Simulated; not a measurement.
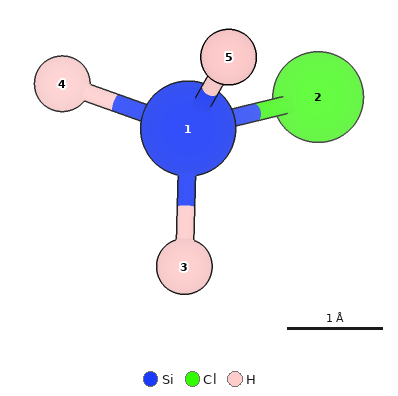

*The structure (ball-and-stick view, seen at a tilt; atoms are numbered from 1 in the order of the input).*

Bond lengths as drawn: Cl–Si 2.05 Å and H–Si 1.48 Å.

SiH₃Cl: single-point calculation

System: SiH₃Cl.
Method: HF/def2-TZVP, RHF.

Input file:
```yaml
crystal:
  periodic: [false, false, false]
  atoms:
    - symbol: Si
      position_ang: [-0.121980, 0.033300, -0.022600]
    - symbol: Cl
      position_ang: [1.828320, -0.498800, 0.338200]
    - symbol: H
      position_ang: [-0.960880, -0.473600, 1.087400]
    - symbol: H
      position_ang: [-0.544680, -0.571000, -1.306600]
    - symbol: H
      position_ang: [-0.200780, 1.510100, -0.096400]
basis:
  gaussian:
    orbitals: def2-TZVP
    ghost_atoms: [{symbol: F, position_ang: [-0.441960, 0.943970, -3.464160]}, {symbol: H, position_ang: [-1.298700, 0.805540, -2.720090]}, {symbol: F, position_ang: [-2.155440, 0.667110, -1.976020]}]
hamiltonian:
  xc: hf
```

Machine: 1 thread of Intel Xeon @ 2.50GHz (Skylake/Cascade Lake), 189 GiB of memory available, shared host.

Command:
```bash
dft run run.yaml --threads 1 --pin off --max-ram 2610MiB --events-out events.jsonl --progress --plain --runs-dir runs
```

Output:
```
Functional definition: HF
  name "HF"
  exchange = exact_x
  correlation = 0
1107 factors; their error is unknown
mean field evaluation 1: about -20414.2159 eV, gradient 1.3e1 eV
mean field evaluation 2: about -20414.8923 eV, gradient 4.7e0 eV
mean field evaluation 4: about -20414.9745 eV, gradient 2.2e-1 eV
mean field evaluation 8: about -20415.2800 eV, gradient 3.9e-1 eV
mean field -20415.28002510 eV, -750.2477029485 hartree, gradient 2.6e-5 eV, S^2 0.000000; 0 other end points of the search recorded, 0 dependent functions left out
reference -20415.28002510 eV, -750.2477029485 hartree; 17, 17 occupied and 143, 143 virtual orbitals, 1107 factors
Total energy: -20415.28002510 eV, -750.2477029485 hartree
```

Results in brief:

- outcome: converged
- total energy: −750.247703 hartree
- basis functions: 160
- SCF solution under orbital rotations: stable
- wall time: 3.3 s
- peak memory: 0.22 GiB
